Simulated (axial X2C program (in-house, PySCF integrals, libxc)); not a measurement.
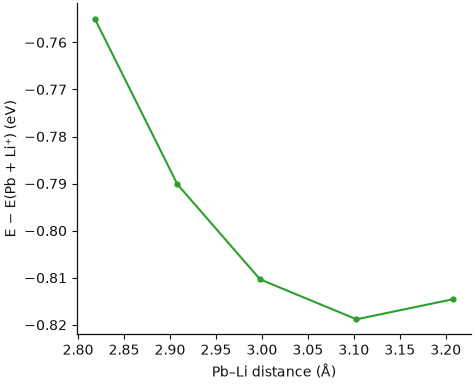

Fig. 1: Energy at 5 bond lengths, for one set of occupations held fixed; the line joins the points. The lowest point is at 3.10 Å; the points are too few or too rough near it for spectroscopic constants. The lowest point lies 0.82 eV below Pb + Li⁺.

**PbLi⁺: relativistic diatomic calculation**

PbLi⁺, single determinant with M_S = 1 and |Λ| = 1. Computed at this level: HF, spin-free X2C-1e, Pb dyall-cv3z, Li dyall-cv3z (cores contracted) (axial X2C program (in-house, PySCF integrals, libxc)).

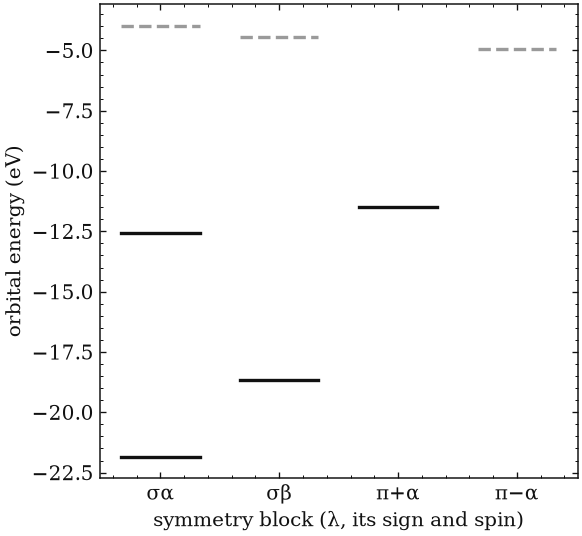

Fig. 2: Orbital energies near the frontier at 3.00 Å, filled (solid) and empty (dashed); a label such as π−α means λ = −1 and α spin. The highest filled orbital (π+α; 91 % Pb p, 6 % Li p) lies at −11.48 eV, the lowest empty one (π−α; 81 % Pb p, 16 % Li p) at −4.96 eV.

These pictures come from the run below.

### Input file
```
{"zs": [82, 3], "q": 1, "bas": ["dyall-cv3z", "dyall-cv3z"], "levels": ["PBE0", "HF", "TPSS"], "cc": true, "r0": 2.77, "thr": -2.0, "nmax": 90, "npts": 10, "nst": 2, "ntry": 6}
```

The line is the task of a batch: nuclear charges, charge, bases, the levels to run, a first guess of the distance and further settings. This report covers HF without spin-orbit coupling. The log is that of the reference distance 2.998 Å.

Launched within a batch (the task file carries these settings):
```bash
python <driver script> task.json out
```

### Log
```
spin-free X2C-1e  HF
basis functions 203  fitting functions 1045  grid points 5086
iter        total energy     max residual
   1     -20887.396995287     6.27e-01
   2     -20887.427979796     1.57e-02
   3     -20887.428644003     2.04e-02
   4     -20887.428899063     2.82e-03
   5     -20887.428911632     4.43e-04
   6     -20887.428916127     6.14e-04
   7     -20887.428916748     1.91e-04
   8     -20887.428916849     3.08e-05
   9     -20887.428916862     3.22e-05
  10     -20887.428916864     7.31e-06
  11     -20887.428916865     1.13e-06
converged
one-electron -28654.28103296  Coulomb 8114.29977817  exact exchange -390.86914102  xc functional 0.00000000  nuclear repulsion 43.42147895
correlated 14  virtual 238  natural virtual 90  E(MP2) -0.471991796  MP2 remainder -0.012447820
iter   CCSD correlation   residual
   1     -0.414901474   1.02e-01
   2     -0.424509504   2.51e-02
   3     -0.425012081   7.66e-03
   4     -0.425014563   1.41e-03
   5     -0.425020912   3.28e-04
   6     -0.425019866   1.04e-04
   7     -0.425019962   3.12e-05
   8     -0.425020121   8.39e-06
   9     -0.425020079   1.99e-06
  10     -0.425020089   5.17e-07
(T) -0.013056910860603208  T1 0.0130  D1 0.0362  max T2 0.067
```

### The points of the curve

```csv
R (Å),E (hartree),"dipole (D; origin at the first atom, positive when the second is positive)",highest filled (eV),lowest empty (eV)
2.818,−20887.426881,9.33,−11.65,−5.12
2.908,−20887.428175,9.68,−11.57,−5.04
2.998,−20887.428917,10.03,−11.48,−4.96
3.103,−20887.429229,10.45,−11.39,−4.87
3.208,−20887.429072,10.88,−11.31,−4.79
```

### Key numbers

- outcome: converged
- largest ⟨S²⟩ along the curve: 2.01
- hardware: 1 thread of Intel Xeon (Sapphire Rapids), 192 GiB of memory available, shared host
- wall time: 3.6 s
- peak memory: 0.87 GiB

### Remarks

Hartree–Fock lacks correlation, so it usually binds too weakly. Caveats: 5 of the 10 points asked for were kept.
